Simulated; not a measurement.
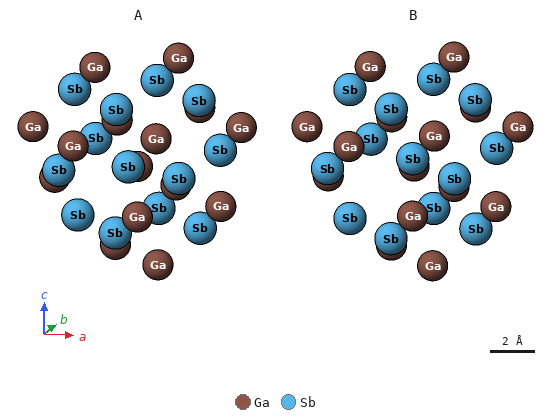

Two geometries of a defect cell of composition Ga31Sb31, drawn at one scale. One is the start of a relaxation, the other its converged end. Style: spheres-only. Shown: the atoms within 5.8 Å of the atom that moves most (axes of the cell of the calculation (origin shifted)), slightly off an axis.

Theory: DFT, PBEsol, PAW, plane waves. Set-up: plane-wave cutoff 420 eV; k-point mesh 1 × 1 × 1; mesh shifted by (0.25, 0.25, 0.25); collinear spin; atoms relaxed in a fixed cell; force threshold 0.03 eV/Å; at most 80 steps.

Which one is relaxed?

Structure A is the relaxed one. The largest move is that of a Sb atom, 0.59 Å along [−1 −1 −1]. Largest moves by element: Sb 0.59 Å, Ga 0.55 Å. The lattice vectors keep their values. Near-neighbour distances that change, for instance: Ga–Sb 2.584 → 2.675 Å, Ga–Sb 2.613 → 2.687 Å, Ga–Sb 2.607 → 2.667 Å, Ga–Sb 2.627 → 2.681 Å. Among the angles between lasting bonds that change: Sb–Ga–Sb 108.4° → 123.9°, Sb–Ga–Sb 109.1° → 123.9°, Ga–Sb–Ga 111.2° → 97.1°. The energy falls by 1.405 eV per cell of the calculation in 6 geometry steps. Largest force component: 0.81 eV/Å at the start, 0.0085 eV/Å at the end. The run took 10 s on 1 × NVIDIA GB200 with 8 threads of Arm Neoverse-V2, peak memory 2.3 GiB.
